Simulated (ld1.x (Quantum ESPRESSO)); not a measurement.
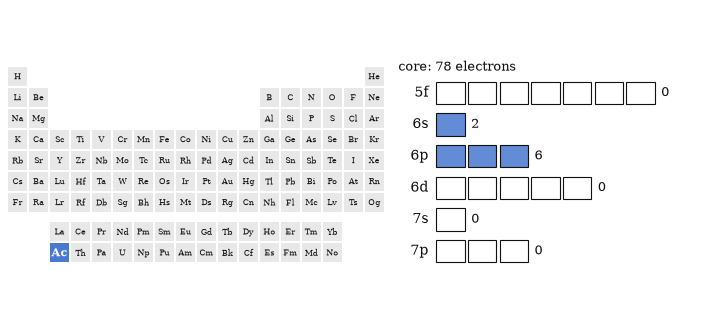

**Figure 1.** Left, the place of actinium in the periodic table; right, the valence shells of the reference configuration: a box for each of the 2l + 1 orbitals, shaded by the share of the shell that is filled, with the electron count at the right.

Ac: pseudopotential generation (part 1 of 2)

System: actinium (Ac, Z = 89), core [Xe] 4f14 5d10, reference valence 5f0 6s2 6p6 6d0 7s0 7p0 (an ion of charge +3), valence charge 11.
Method: RRKJ potential, PBE, scalar-relativistic, made with ld1.x (Quantum ESPRESSO) 7.5.

Results in brief:

- outcome: generated; ld1.x warns of wrong node counts
- cutoffs needed: 45 Ry and 80 Ry (the cutoffs, on a coarse ladder, from which the occupation-weighted sum of valence levels, in a spherical-Bessel basis at the reference potential, stays within 10 and 1 mRy of its value at 400 Ry); ghost states and empty shells don't enter this sum
- ghost test: no ghost state below the valence levels in the p, d, f, s channels (spherical-Bessel basis up to 400 Ry, 20 bohr box)
- configuration tests: 5 of 7 tests not solved
- largest excitation error among the tests solved: +56 meV (all-electron minus pseudo) for 5f1 6s2 6p6 6d1 7s0 7p0
- range over which the phases arctan(r u′/u) at the test radius agree within 0.05 rad (a looser test near the poles than one of phase shifts): s: up to about -1.7 Ry; p: up to about -1.1 Ry; d: up to about 0.8 Ry; f: up to about -0.2 Ry
- hardware: 1 CPU thread, shared host
- wall time: 3.8 s

Remarks:

In the reference test the empty 7s level comes out at −0.450 Ry against −1.499 Ry all-electron. ld1.x warns that it found 0 nodes in place of 1 for the s state with pseudo n = 2. It picks states by counting nodes, so it can end on another state than the one meant.

Input file:
```
 &input
   title='Ac', zed=89., rel=1, dft='PBE', iswitch=3,
   config='[Rn] 5f0 6d0 7s0 7p0',
   nld=4, rlderiv=3.25, eminld=-7.0, emaxld=5.0, deld=0.02
 /
 &inputp
   pseudotype=2, tm=.false., rho0=0.005, lloc=0,
   nlcc=.true., rcore=1.64,
   file_pseudopw='Ac.UPF', file_wfcaegen='ae.wfc', file_wfcncgen='nc.wfc', file_beta='beta', file_chi='chi'
 /
4
6P  2  1   6.00   0.00  3.00  3.00  0.0
6D  3  2   0.00   0.00  2.80  2.80  0.0
5F  4  3   0.00   0.00  2.05  2.05  0.0
6S  1  0   2.00   0.00  1.60  1.60  0.0
 &test
   configts(1)='5f0 6s2 6p6 6d0 7s0 7p0'
 /
```

Input of the test run:
```
 &input
   title='Ac', zed=89., rel=1, dft='PBE', iswitch=2,
   config='[Rn] 5f0 6d0 7s0 7p0'
 /
 &test
   file_pseudo='Ac.UPF', nconf=8,
   configts(1)='5f0 6s2 6p6 6d0 7s0 7p0',
   configts(2)='5f0 6s2 6p6 6d1 7s2 7p0',
   configts(3)='5f0 6s2 6p6 6d1 7s1 7p0',
   configts(4)='5f0 6s2 6p6 6d1 7s0 7p0',
   configts(5)='5f0 6s2 6p6 6d0 7s2 7p0',
   configts(6)='5f1 6s2 6p6 6d1 7s0 7p0',
   configts(7)='5f1 6s2 6p6 6d0 7s1 7p0',
   configts(8)='5f0 6s2 6p6 6d1 7s1.5 7p0'
 /
```

Launched with:
```bash
ld1.x < Ac.in > Ac.out
```

Log:
```
     Program LD1 v.7.5
     --------------------------- All-electron run ----------------------------

     Ac
     scalar relativistic calculation

     atomic number is 89.00
     dft =PBE   lsd =0 sic =0 latt =0  beta=0.20 tr2=1.0E-14
     Exchange-correlation= PBE
                           (   1   4   3   4   0   0   0)
     mesh =1289 r(mesh) = 100.62127 a.u. xmin = -7.00 dx = 0.01250
     1 Ry =  13.60569312 eV, c = 137.03599908

     n l     nl                  e(Ry)          e(Ha)          e(eV)
     1 0     1S 1( 2.00)     -7875.1412     -3937.5706   -107146.7544
     2 0     2S 1( 2.00)     -1455.1182      -727.5591    -19797.8919
     2 1     2P 1( 6.00)     -1221.5511      -610.7755    -16620.0490
     3 0     3S 1( 2.00)      -364.0775      -182.0387     -4953.5263
     3 1     3P 1( 6.00)      -298.7004      -149.3502     -4064.0258
     4 0     4S 1( 2.00)       -91.6839       -45.8419     -1247.4228
     4 1     4P 1( 6.00)       -70.3114       -35.1557      -956.6356
     3 2     3D 1(10.00)      -239.2460      -119.6230     -3255.1070
     5 0     5S 1( 2.00)       -20.9295       -10.4648      -284.7605
     5 1     5P 1( 6.00)       -14.4852        -7.2426      -197.0805
     4 2     4D 1(10.00)       -47.8696       -23.9348      -651.2990
     6 0     6S 1( 2.00)        -4.5699        -2.2849       -62.1761
     5 2     5D 1(10.00)        -7.4987        -3.7494      -102.0252
     4 3     4F 1(14.00)       -23.7263       -11.8631      -322.8127
     6 1     6P 1( 6.00)        -3.0313        -1.5156       -41.2423
     5 3     5F 1( 0.00)        -1.5394        -0.7697       -20.9442
     6 2     6D 1( 0.00)        -1.5379        -0.7690       -20.9243
     7 0     7S 1( 0.00)        -1.4992        -0.7496       -20.3972
     7 1     7P 1( 0.00)        -1.1085        -0.5543       -15.0825

     final scf error:  5.3E-15 reached in  24 iterations

     Etot =  -51405.219910 Ry,  -25702.609955 Ha, -699403.647021 eV

     Ekin =   59732.836137 Ry,   29866.418068 Ha,  812706.637846 eV
     Encl = -129379.703066 Ry,  -64689.851533 Ha,-1760300.536264 eV
     Eh   =   19130.080693 Ry,    9565.040347 Ha,  260278.007328 eV
     Exc  =    -888.433674 Ry,    -444.216837 Ha,  -12087.755931 eV

     normalization and overlap integrals

     s(1S/1S) =  1.000000  <r> =   0.0143  <r2> =    0.0003  r(max) =   0.0086
     s(2S/2S) =  1.000000  <r> =   0.0602  <r2> =    0.0043  r(max) =   0.0510
     s(2P/2P) =  1.000000  <r> =   0.0556  <r2> =    0.0038  r(max) =   0.0428
     s(3S/3S) =  1.000000  <r> =   0.1552  <r2> =    0.0276  r(max) =   0.1439
     s(3P/3P) =  1.000000  <r> =   0.1588  <r2> =    0.0293  r(max) =   0.1457
     s(4S/4S) =  1.000000  <r> =   0.3376  <r2> =    0.1286  r(max) =   0.3203
     s(4P/4P) =  1.000000  <r> =   0.3625  <r2> =    0.1492  r(max) =   0.3409
     s(3D/3D) =  1.000000  <r> =   0.1442  <r2> =    0.0243  r(max) =   0.1193
     s(5S/5S) =  1.000000  <r> =   0.7138  <r2> =    0.5694  r(max) =   0.6696
     s(5P/5P) =  1.000000  <r> =   0.8045  <r2> =    0.7262  r(max) =   0.7493
     s(4D/4D) =  1.000000  <r> =   0.3773  <r2> =    0.1639  r(max) =   0.3452
     s(6S/6S) =  1.000000  <r> =   1.5877  <r2> =    2.8100  r(max) =   1.4533
     s(5D/5D) =  1.000000  <r> =   0.9599  <r2> =    1.0476  r(max) =   0.8597
     s(4F/4F) =  1.000000  <r> =   0.3787  <r2> =    0.1687  r(max) =   0.3009
     s(6P/6P) =  1.000000  <r> =   1.9221  <r2> =    4.1311  r(max) =   1.7313
     s(5F/5F) =  1.000000  <r> =   1.6945  <r2> =    3.4960  r(max) =   1.2354
     s(6D/6D) =  1.000000  <r> =   2.7277  <r2> =    8.3839  r(max) =   2.3664
     s(7S/7S) =  1.000000  <r> =   3.4728  <r2> =   13.3584  r(max) =   3.2751
     s(7P/7P) =  1.000000  <r> =   4.2036  <r2> =   19.6073  r(max) =   4.0003

     ------------------------ End of All-electron run ------------------------

     --------------------- Generating NC pseudopotential ---------------------

      Generating local pot.: lloc=0, matching radius rcloc =   1.6000

      Computing core charge for nlcc:

       r > 1.65 : true rho core
       r < 1.65 : rho core = a sin(br)/r    a=   3.12  b=   1.69

      Integrated core pseudo-charge :   3.62

      Wfc   6P  rcut= 2.963  Estimated cut-off energy=       21.13 Ry
      This function has    0 nodes for 0 < r <    2.963

      Wfc   6D  rcut= 2.819  Estimated cut-off energy=       29.30 Ry
      This function has    0 nodes for 0 < r <    2.819

      Wfc   5F  rcut= 2.037  Estimated cut-off energy=       71.32 Ry
      This function has    0 nodes for 0 < r <    2.037

     ------------------- End of pseudopotential generation -------------------

     --------------------------- All-electron run ----------------------------

     Ac
     scalar relativistic calculation

     atomic number is 89.00
     dft =PBE   lsd =0 sic =0 latt =0  beta=0.20 tr2=1.0E-14
     Exchange-correlation= PBE
                           (   1   4   3   4   0   0   0)
     mesh =1289 r(mesh) = 100.62127 a.u. xmin = -7.00 dx = 0.01250
     1 Ry =  13.60569312 eV, c = 137.03599908

     n l     nl                  e(Ry)          e(Ha)          e(eV)
     1 0     1S 1( 2.00)     -7875.1412     -3937.5706   -107146.7544
     2 0     2S 1( 2.00)     -1455.1182      -727.5591    -19797.8919
     2 1     2P 1( 6.00)     -1221.5511      -610.7755    -16620.0490
     3 0     3S 1( 2.00)      -364.0775      -182.0387     -4953.5263
     3 1     3P 1( 6.00)      -298.7004      -149.3502     -4064.0258
     4 0     4S 1( 2.00)       -91.6839       -45.8419     -1247.4228
     4 1     4P 1( 6.00)       -70.3114       -35.1557      -956.6356
     3 2     3D 1(10.00)      -239.2460      -119.6230     -3255.1070
     5 0     5S 1( 2.00)       -20.9295       -10.4648      -284.7605
     5 1     5P 1( 6.00)       -14.4852        -7.2426      -197.0805
     4 2     4D 1(10.00)       -47.8696       -23.9348      -651.2990
     6 0     6S 1( 2.00)        -4.5699        -2.2849       -62.1761
     5 2     5D 1(10.00)        -7.4987        -3.7494      -102.0252
     4 3     4F 1(14.00)       -23.7263       -11.8631      -322.8127
     6 1     6P 1( 6.00)        -3.0313        -1.5156       -41.2423
     5 3     5F 1( 0.00)        -1.5394        -0.7697       -20.9442
     6 2     6D 1( 0.00)        -1.5379        -0.7690       -20.9243
     7 0     7S 1( 0.00)        -1.4992        -0.7496       -20.3972
     7 1     7P 1( 0.00)        -1.1085        -0.5543       -15.0825

     final scf error:  5.3E-15 reached in  24 iterations

     Etot =  -51405.219910 Ry,  -25702.609955 Ha, -699403.647021 eV

     Ekin =   59732.836137 Ry,   29866.418068 Ha,  812706.637846 eV
     Encl = -129379.703066 Ry,  -64689.851533 Ha,-1760300.536264 eV
     Eh   =   19130.080693 Ry,    9565.040347 Ha,  260278.007328 eV
     Exc  =    -888.433674 Ry,    -444.216837 Ha,  -12087.755931 eV

     normalization and overlap integrals

     s(1S/1S) =  1.000000  <r> =   0.0143  <r2> =    0.0003  r(max) =   0.0086
     s(2S/2S) =  1.000000  <r> =   0.0602  <r2> =    0.0043  r(max) =   0.0510
     s(2P/2P) =  1.000000  <r> =   0.0556  <r2> =    0.0038  r(max) =   0.0428
     s(3S/3S) =  1.000000  <r> =   0.1552  <r2> =    0.0276  r(max) =   0.1439
     s(3P/3P) =  1.000000  <r> =   0.1588  <r2> =    0.0293  r(max) =   0.1457
     s(4S/4S) =  1.000000  <r> =   0.3376  <r2> =    0.1286  r(max) =   0.3203
     s(4P/4P) =  1.000000  <r> =   0.3625  <r2> =    0.1492  r(max) =   0.3409
     s(3D/3D) =  1.000000  <r> =   0.1442  <r2> =    0.0243  r(max) =   0.1193
     s(5S/5S) =  1.000000  <r> =   0.7138  <r2> =    0.5694  r(max) =   0.6696
     s(5P/5P) =  1.000000  <r> =   0.8045  <r2> =    0.7262  r(max) =   0.7493
     s(4D/4D) =  1.000000  <r> =   0.3773  <r2> =    0.1639  r(max) =   0.3452
     s(6S/6S) =  1.000000  <r> =   1.5877  <r2> =    2.8100  r(max) =   1.4533
     s(5D/5D) =  1.000000  <r> =   0.9599  <r2> =    1.0476  r(max) =   0.8597
     s(4F/4F) =  1.000000  <r> =   0.3787  <r2> =    0.1687  r(max) =   0.3009
     s(6P/6P) =  1.000000  <r> =   1.9221  <r2> =    4.1311  r(max) =   1.7313
     s(5F/5F) =  1.000000  <r> =   1.6945  <r2> =    3.4960  r(max) =   1.2354
     s(6D/6D) =  1.000000  <r> =   2.7277  <r2> =    8.3839  r(max) =   2.3664
     s(7S/7S) =  1.000000  <r> =   3.4728  <r2> =   13.3584  r(max) =   3.2751
     s(7P/7P) =  1.000000  <r> =   4.2036  <r2> =   19.6073  r(max) =   4.0003

     ------------------------ End of All-electron run ------------------------

     Computing logarithmic derivative in   3.25481

       Warning: n=2, l=0 expected 1 nodes, found 0
       Setting wfc to zero for this iteration
       (This warning will only be printed once per wavefunction)

     Computing logarithmic derivative in   3.25481
     Computing the partial wave expansion
       no projector for channel:   0
     R is outside the sphere for l=    1 j= 0.00
     R is outside the sphere for l=    2 j= 0.00
     R is outside the sphere for l=    3 j= 0.00

     ---------------------- Testing the pseudopotential ----------------------

     Ac
     scalar relativistic calculation

     atomic number is 89.00   valence charge is 11.00
     dft =PBE   lsd =0 sic =0 latt =0  beta=0.20 tr2=1.0E-14
     mesh =1289 r(mesh) = 100.62127 xmin = -7.00 dx = 0.01250

     n l     nl             e AE (Ry)        e PS (Ry)    De AE-PS (Ry)
     4 3     5F   1( 0.00)       -1.53937       -1.53937       -0.00000
     1 0     6S   1( 2.00)       -4.56986       -4.56989        0.00003
     2 1     6P   1( 6.00)       -3.03126       -3.03126        0.00000
     3 2     6D   1( 0.00)       -1.53791       -1.53791        0.00000
     2 0     7S   1( 0.00)       -1.49917       -0.44975       -1.04942  !
     3 1     7P   1( 0.00)       -1.10854       -1.12429        0.01575  !

     eps = 6.1E-15  iter = 14

     Etot =  -51405.219910 Ry,  -25702.609955 Ha, -699403.647021 eV
     Etotps =   -60.879527 Ry,     -30.439763 Ha,    -828.308158 eV

     Ekin =      11.908706 Ry,       5.954353 Ha,     162.026200 eV
     Encl =     -94.986820 Ry,     -47.493410 Ha,   -1292.361522 eV
     Ehrt =      31.435185 Ry,      15.717593 Ha,     427.697485 eV
     Ecxc =     -11.494255 Ry,      -5.747128 Ha,    -156.387307 eV
     (Ecc =      -3.491265 Ry,      -1.745632 Ha,     -47.501077 eV)
     Epseu=       2.257657 Ry,       1.128828 Ha,      30.716986 eV

     ---------------------- End of pseudopotential test ----------------------
```

Output of the test run (extracts):
```
     ---------------------- Testing the pseudopotential ----------------------

     Ac
     scalar relativistic calculation

     atomic number is 89.00   valence charge is 11.00
     dft =PBE   lsd =0 sic =0 latt =0  beta=0.20 tr2=1.0E-14
     mesh =1289 r(mesh) = 100.62127 xmin = -7.00 dx = 0.01250

     n l     nl             e AE (Ry)        e PS (Ry)    De AE-PS (Ry)
     4 3     5F   1( 0.00)       -1.53937       -1.53937       -0.00000
     1 0     6S   1( 2.00)       -4.56986       -4.56989        0.00003
     2 1     6P   1( 6.00)       -3.03126       -3.03126       -0.00000
     3 2     6D   1( 0.00)       -1.53791       -1.53791        0.00000
     2 0     7S   1( 0.00)       -1.49917       -0.44975       -1.04942  !
     3 1     7P   1( 0.00)       -1.10854       -1.12429        0.01575  !

     eps = 1.6E-15  iter =  9

     Etot =  -51405.219910 Ry,  -25702.609955 Ha, -699403.647020 eV
     Etotps =   -60.879526 Ry,     -30.439763 Ha,    -828.308148 eV

     Ekin =      11.908707 Ry,       5.954353 Ha,     162.026211 eV
     Encl =     -94.986820 Ry,     -47.493410 Ha,   -1292.361525 eV
     Ehrt =      31.435186 Ry,      15.717593 Ha,     427.697487 eV
     Ecxc =     -11.494255 Ry,      -5.747128 Ha,    -156.387307 eV
     (Ecc =      -3.491265 Ry,      -1.745632 Ha,     -47.501077 eV)
     Epseu=       2.257657 Ry,       1.128828 Ha,      30.716986 eV

     ---------------------- End of pseudopotential test ----------------------

     ---------------------- Testing the pseudopotential ----------------------

     Ac
     scalar relativistic calculation

     atomic number is 89.00   valence charge is 11.00
     dft =PBE   lsd =0 sic =0 latt =0  beta=0.20 tr2=1.0E-14
     mesh =1289 r(mesh) = 100.62127 xmin = -7.00 dx = 0.01250

     n l     nl             e AE (Ry)        e PS (Ry)    De AE-PS (Ry)
     4 3     5F   1( 0.00)        0.00119        0.00119        0.00000
     1 0     6S   1( 2.00)       -2.98315       -3.05705        0.07389  !
     2 1     6P   1( 6.00)       -1.47887       -0.87221       -0.60666  !
     3 2     6D   1( 1.00)       -0.16552       -0.04399       -0.12153  !
     2 0     7S   1( 2.00)       -0.28994       -0.11308       -0.17686  !
     3 1     7P   1( 0.00)       -0.08705       -0.08705        0.00000

     eps = 6.4E-15  iter = 55

     Etot =  -51407.762214 Ry,  -25703.881107 Ha, -699438.236826 eV
     Etotps =   -15.108752 Ry,      -7.554376 Ha,    -205.565042 eV
     dEtot_ae =      -2.542304 Ry
     dEtot_ps =      45.770774 Ry,   Delta E=     -48.313078 Ry

     Ekin =     -11.617487 Ry,      -5.808744 Ha,    -158.063965 eV
     Encl =       0.000000 Ry,       0.000000 Ha,       0.000000 eV
     Ehrt =       0.000000 Ry,       0.000000 Ha,       0.000000 eV
     Ecxc =      -3.491265 Ry,      -1.745632 Ha,     -47.501077 eV
     (Ecc =      -3.491265 Ry,      -1.745632 Ha,     -47.501077 eV)

     ---------------------- End of pseudopotential test ----------------------

     ---------------------- Testing the pseudopotential ----------------------

     Ac
     scalar relativistic calculation

     atomic number is 89.00   valence charge is 11.00
     dft =PBE   lsd =0 sic =0 latt =0  beta=0.20 tr2=1.0E-14
     mesh =1289 r(mesh) = 100.62127 xmin = -7.00 dx = 0.01250

     n l     nl             e AE (Ry)        e PS (Ry)    De AE-PS (Ry)
     4 3     5F   1( 0.00)       -0.41127       -0.41127        0.00000
     1 0     6S   1( 2.00)       -3.40813       -3.90693        0.49880  !
     2 1     6P   1( 6.00)       -1.90167       -2.39099        0.48932  !
     3 2     6D   1( 1.00)       -0.54736       -0.98229        0.43494  !
     2 0     7S   1( 1.00)       -0.63738       -0.05288       -0.58450  !
     3 1     7P   1( 0.00)       -0.37786       -0.33148       -0.04639  !

     eps = 7.2E-15  iter = 43

     Etot =  -51407.302175 Ry,  -25703.651087 Ha, -699431.977668 eV
     Etotps =   -62.188161 Ry,     -31.094081 Ha,    -846.113041 eV
     dEtot_ae =      -2.082264 Ry
     dEtot_ps =      -1.308635 Ry,   Delta E=      -0.773629 Ry

     Ekin =      12.851591 Ry,       6.425795 Ha,     174.854803 eV
     Encl =    -102.510390 Ry,     -51.255195 Ha,   -1394.724915 eV
     Ehrt =      37.041806 Ry,      18.520903 Ha,     503.979452 eV
     Ecxc =     -12.013187 Ry,      -6.006594 Ha,    -163.447736 eV
     (Ecc =      -3.491265 Ry,      -1.745632 Ha,     -47.501077 eV)
     Epseu=       2.442019 Ry,       1.221009 Ha,      33.225356 eV

     ---------------------- End of pseudopotential test ----------------------

     ---------------------- Testing the pseudopotential ----------------------

     Ac
     scalar relativistic calculation

     atomic number is 89.00   valence charge is 11.00
     dft =PBE   lsd =0 sic =0 latt =0  beta=0.20 tr2=1.0E-14
     mesh =1289 r(mesh) = 100.62127 xmin = -7.00 dx = 0.01250

     n l     nl             e AE (Ry)        e PS (Ry)    De AE-PS (Ry)
     4 3     5F   1( 0.00)       -0.89156       -0.89717        0.00560  !
     1 0     6S   1( 2.00)       -3.90100       -3.90693        0.00593  !
     2 1     6P   1( 6.00)       -2.38775       -2.39099        0.00325
     3 2     6D   1( 1.00)       -0.98186       -0.98229        0.00044
     2 0     7S   1( 0.00)       -1.02311       -1.02311        0.00000
     3 1     7P   1( 0.00)       -0.70823       -0.71689        0.00865  !

     eps = 4.2E-16  iter =  9

     Etot =  -51406.475331 Ry,  -25703.237666 Ha, -699420.727891 eV
     Etotps =   -62.135286 Ry,     -31.067643 Ha,    -845.393637 eV
     dEtot_ae =      -1.255421 Ry
     dEtot_ps =      -1.255760 Ry,   Delta E=       0.000339 Ry

     Ekin =      12.904466 Ry,       6.452233 Ha,     175.574206 eV
     Encl =    -102.510390 Ry,     -51.255195 Ha,   -1394.724914 eV
     Ehrt =      37.041806 Ry,      18.520903 Ha,     503.979451 eV
     Ecxc =     -12.013187 Ry,      -6.006594 Ha,    -163.447736 eV
     (Ecc =      -3.491265 Ry,      -1.745632 Ha,     -47.501077 eV)
     Epseu=       2.442019 Ry,       1.221009 Ha,      33.225356 eV

     ---------------------- End of pseudopotential test ----------------------
```

(Continued in part 2.)
